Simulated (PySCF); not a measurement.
## Electronic structure of CH$_{10}$N$_{2}$OSi$_{3}$ in real space

```tsv
atom	x (Å)	y (Å)	z (Å)
N	1.3816	-1.9107	0.6694
Si	1.0572	-0.2282	0.4853
C	2.0686	0.2825	-1.0437
O	1.6216	0.9956	-1.9073
N	-0.5495	0.2934	0.1279
Si	-1.8729	-0.2676	1.1120
Si	-0.8833	1.4535	-1.1695
H	1.0108	-2.3699	1.4852
H	1.2876	-2.5226	-0.1267
H	1.6164	0.4106	1.6799
H	3.1127	-0.0756	-1.1367
H	-2.4916	0.8585	1.8106
H	-1.3077	-1.2019	2.0913
H	-2.8428	-0.9654	0.2661
H	-0.8517	0.7792	-2.4630
H	-2.2867	1.8293	-0.9209
H	-0.0773	2.6514	-0.9700
```

Geometry: GFN2-xTB.

The calculation used CAM-B3LYP/def2-SVPD, SCF density, gas phase in PySCF 2.14.0.

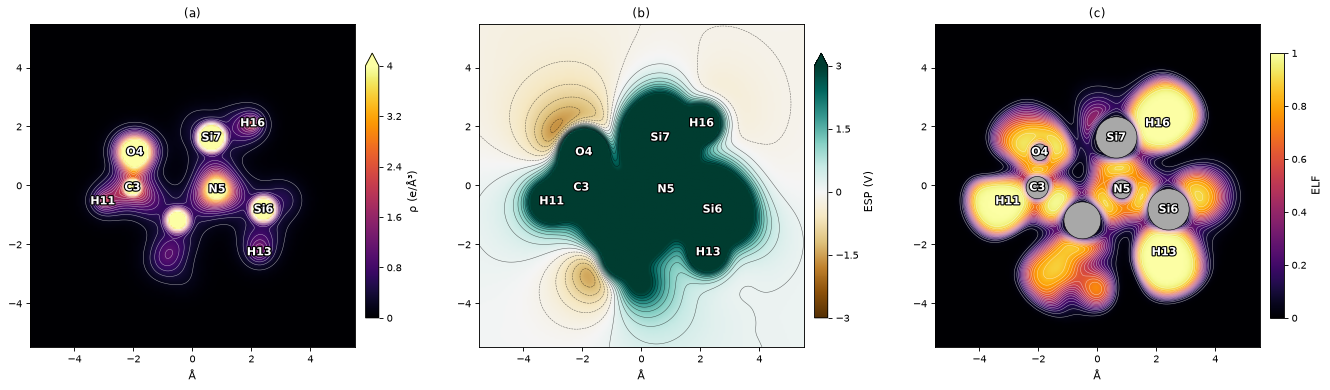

Figure 1. (a) electron density; (b) molecular electrostatic potential; (c) ELF on the plane of atoms N5, Si7 and H16. Grey discs cover the atomic cores in the ELF map.

Read the bonding off the picture.

Answer. The plane passes through C, O, N, Si and H nuclei.
C–O (1.21 Å): ρ is about 3.4 e/Å³ halfway; the ELF peaks at about 0.85 between the atoms (a multiple bond).
Si–N (1.74 Å): ρ is about 1 e/Å³ halfway; the ELF peaks at about 0.90 between the atoms; a shared but strongly polarised pair.
Si–N (1.77 Å): ρ is about 0.98 e/Å³ halfway; the ELF peaks at about 0.90 between the atoms (a shared but strongly polarised pair).
C–H (1.11 Å): the density is about 2 e/Å³ at the midpoint; the ELF climbs to about 1 towards the hydrogen, as it does in any bond to H: a covalent bond by its length.
Si–H (1.47 Å): ρ is about 0.79 e/Å³ halfway; the ELF climbs to about 1 towards the hydrogen.
The ELF also peaks beside N1 and O4, away from the bonds: lone-pair regions.
In this plane, outside the dense part of the molecule, the potential is most negative (−1.6 V) near O4.

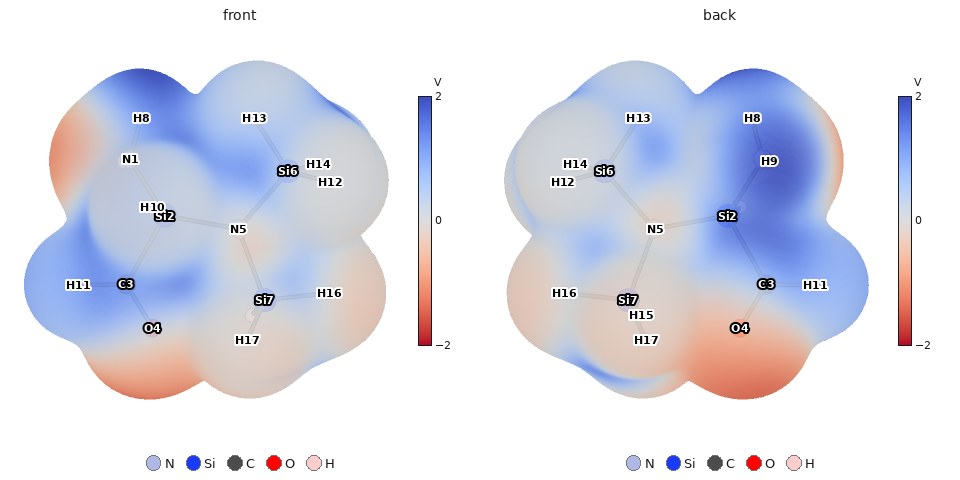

Figure 2. The molecular electrostatic potential painted on the density surface at 0.002 e/bohr³, seen from the front and from behind; the colour scale runs from red (negative) to blue (positive).

Which sites attract a positive test charge, and which a negative one?

Answer. A positive charge is drawn to the negative regions and a negative charge to the positive ones. The most negative region (about −1.3 V, or −30 kcal/mol for a unit charge) lies over O4, the most positive (about +1.9 V, or +44 kcal/mol for a unit charge) over H8 and H9. O4 is a likely acceptor of a hydrogen bond.

What dipole moment does the calculation give?

Answer. Its dipole moment is 2.58 D.

Cost: the TDDFT CAM-B3LYP/def2-SVPD run behind this (17 atoms in its input) took 1.9 min on one thread of Arm Neoverse N1, with a peak memory of 1 GiB. The host was shared, so the time is rough.
